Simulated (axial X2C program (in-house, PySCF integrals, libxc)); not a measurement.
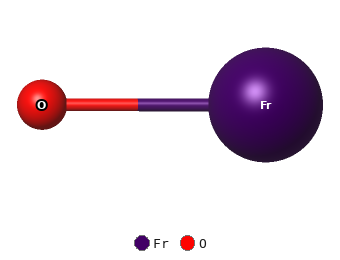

The molecule at the reference distance of 3.491 Å.

Relativistic diatomic calculation for FrO⁺

FrO⁺, single determinant with Ω = 1. Computed at this level: PBE0, two-component X2C with atomic mean-field Coulomb and Gaunt terms, Fr dyall-cv3z, O dyall-av3z (cores contracted) (axial X2C program (in-house, PySCF integrals, libxc)).

**Log**
```
two-component X2C + atomic mean field  PBE0
basis functions 235  fitting functions 1209  grid points 5086
iter        total energy     max residual
   1     -24355.535386175     3.04e-05
   2     -24355.535386204     2.14e-05
   3     -24355.535386214     1.74e-05
   4     -24355.535386233     2.52e-06
   5     -24355.535386233     2.32e-07
converged
one-electron -33340.38799106  Coulomb 9351.52462328  exact exchange -110.09396370  xc functional -337.10255369  nuclear repulsion 105.50195898  atomic mean-field constant -24.97746005
```

**The points of the curve**

| R (Å) | E (hartree) | dipole (D; origin at the first atom, positive when the second is positive) | highest filled (eV) | lowest empty (eV) |
| --- | --- | --- | --- | --- |
| 3.037 | −24355.533112 | 0.73 | −14.27 | −9.14 |
| 3.177 | −24355.534576 | 0.66 | −14.12 | −8.92 |
| 3.281 | −24355.535119 | 0.62 | −14.00 | −8.77 |
| 3.386 | −24355.535355 | 0.57 | −13.87 | −8.63 |
| 3.491 | −24355.535386 | 0.53 | −13.75 | −8.49 |
| 3.613 | −24355.535262 | 0.49 | −13.61 | −8.35 |
| 3.735 | −24355.535039 | 0.45 | −13.47 | −8.21 |
| 3.893 | −24355.534683 | 0.41 | −13.30 | −8.05 |
| 4.085 | −24355.534224 | 0.36 | −13.11 | −7.87 |
| 4.364 | −24355.533610 | 0.31 | −12.87 | −7.63 |

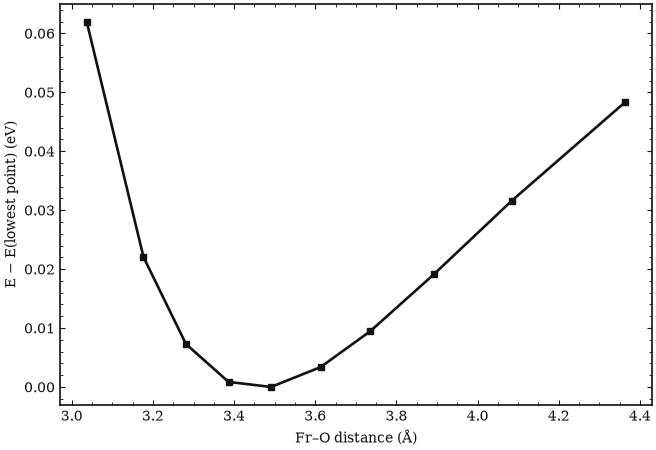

Energy at 10 bond lengths, for one set of occupations held fixed; the line joins the points. A polynomial of degree 6 through 9 points gives rₑ = 3.458 Å, ωₑ = 81.93 cm⁻¹, ωₑxₑ = 2.3 cm⁻¹ and Bₑ = 0.09445 cm⁻¹. The minimum lies 0.12 eV below Fr⁺ + O, each computed as one determinant at the same level.

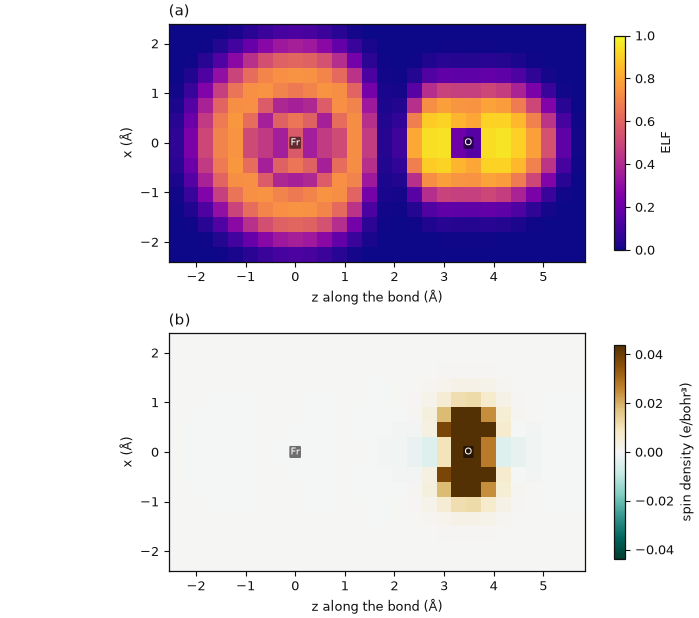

(a) electron localisation function; (b) spin density, in a plane that holds the axis, at 3.49 Å, on points 0.3 Å apart (one half computed, the other mirrored); the structure near the nuclei is finer than these points.

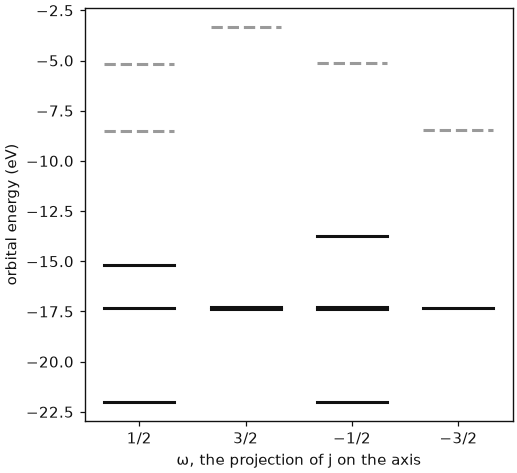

Orbital energies near the frontier at 3.49 Å, filled (solid) and empty (dashed). The highest filled spinor (−1/2; 97 % O p) lies at −13.75 eV, the lowest empty one (1/2; 99 % O p) at −8.49 eV.

**The input**
```
{"zs": [87, 8], "q": 1, "bas": ["dyall-cv3z", "dyall-av3z"], "levels": ["PBE0", "HF", "PW91"], "cc": true, "r0": 2.75, "thr": -2.0, "nmax": 90, "npts": 10, "nst": 2, "ntry": 6}
```

The line is the task of a batch: nuclear charges, charge, bases, the levels to run, a first guess of the distance and further settings. This report covers PBE0 with spin-orbit coupling. The log is that of the reference distance 3.491 Å, started from orbitals converged before.

Launched within a batch (the task file carries these settings):
```bash
python <driver script> task.json out
```

**Key numbers**

- outcome: converged
- bond length rₑ: 3.458 Å
- ωₑ: 81.93 cm⁻¹
- energy at the minimum: −24355.53539 hartree
- depth below the fragments: 0.12 eV
- hardware: 1 CPU thread, shared host
- wall time: 8.4 s
